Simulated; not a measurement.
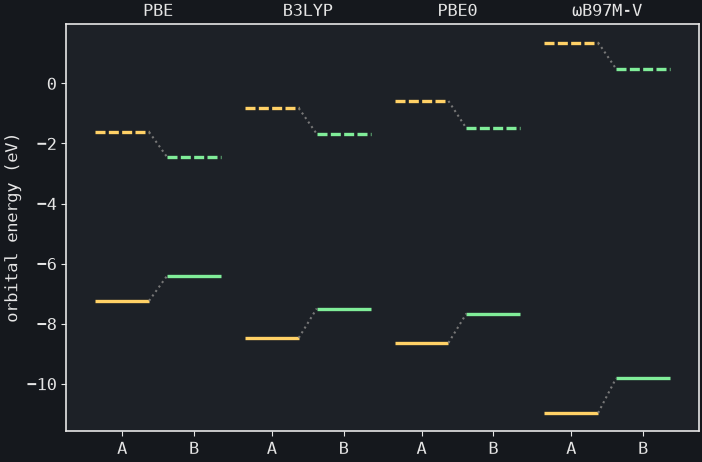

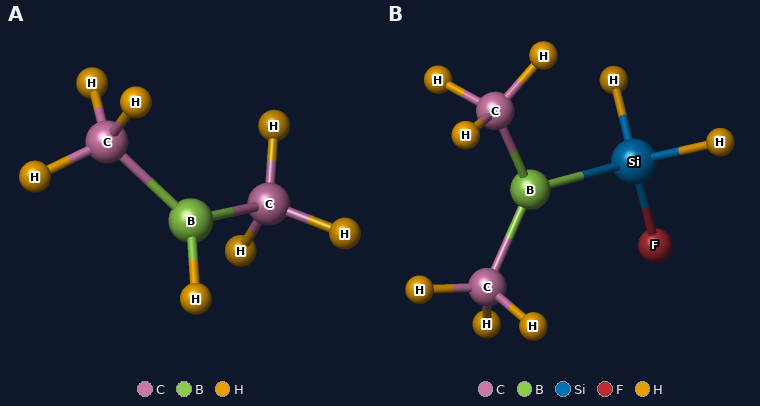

One change: A, C₂H₇B (SMILES CBC), becomes B, C₂H₈BFSi (SMILES CB(C)[SiH2]F). H on B is replaced by SiH₂F (bound through Si). HOMO (solid) and LUMO (dashed) computed in def2-TZVPP at PBE0-D4/def2-TZVP geometries, both minima by their frequencies, gas phase. Empty levels above zero depend strongly on the basis.

> What does the change do to HOMO and LUMO?

PBE: the HOMO rises by 0.83 eV, the LUMO falls by 0.83 eV, and the separation goes from 5.62 to 3.96 eV. B3LYP: the HOMO rises by 0.98 eV, the LUMO falls by 0.86 eV, and the separation goes from 7.65 to 5.81 eV. PBE0: the HOMO rises by 0.98 eV, the LUMO falls by 0.91 eV, and the separation goes from 8.05 to 6.17 eV. ωB97M-V: the HOMO rises by 1.15 eV, the LUMO falls by 0.87 eV, and the separation goes from 12.33 to 10.30 eV.

> Do the functionals agree on the effect?

They agree on the direction for both levels; the HOMO shift lies between 0.83 and 1.15 eV and the LUMO shift between −0.91 and −0.83 eV, while the separations themselves differ by up to 6.7 eV between functionals.

Caveats: one conformer of each flexible molecule.
